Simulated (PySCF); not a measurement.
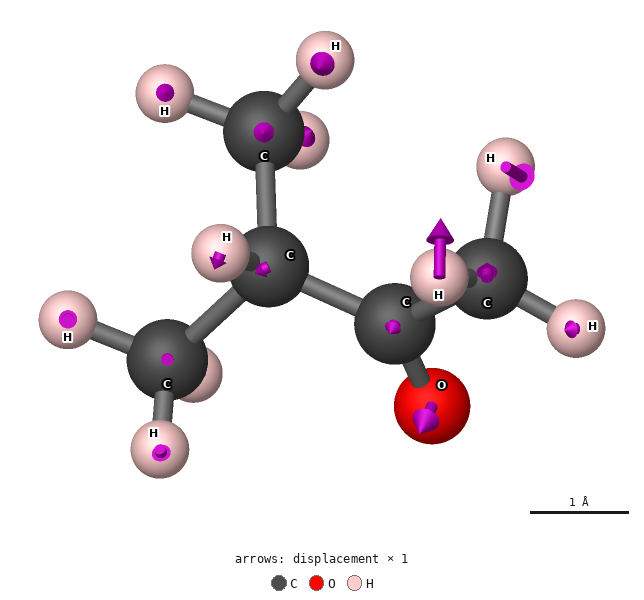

A relaxation of C$_{5}$H$_{10}$O. The starting structure is drawn; purple arrows show the displacements, at their true length. The two geometries are superimposed by the best rigid fit.

A ball-and-stick model, seen at a tilt.

The start comes from MMFF94s. Its atoms were then displaced at random by about 0.03 Å.

All numbers below come from PBE0-D3(BJ)/def2-SVP geometry optimisation, gas phase in PySCF 2.14.0, density-fitted response routines. 

### Which element moves most?

Hydrogen: up to 0.65 Å, against 0.47 Å for oxygen.

### What did the optimiser do to the structure, and how much energy did it gain?

The energy falls by 0.817 eV in 15 geometry steps. The largest moves after the best rigid fit, 0.65 Å, are those of H atoms. Largest moves by element: H 0.65 Å, O 0.47 Å, C 0.23 Å. Near-neighbour distances that change, for instance: C–C 1.619 → 1.518 Å, C–C 1.424 → 1.524 Å, C–H 1.176 → 1.102 Å, C–H 1.029 → 1.099 Å. Bond angles that change, for instance: C–C–H 114.6° → 105.3°, C–C–C 105.5° → 112.3°, C–C–H 103.5° → 109.3°. Among other motions, groups turn about C–C by about 25°.

Run time: the PBE0-D3(BJ)/def2-SVP geometry optimisation behind this (16 atoms in its input) took 90 s on one thread of Arm Neoverse V2, with a peak memory of 0.57 GiB. The host was shared, so the time is rough.
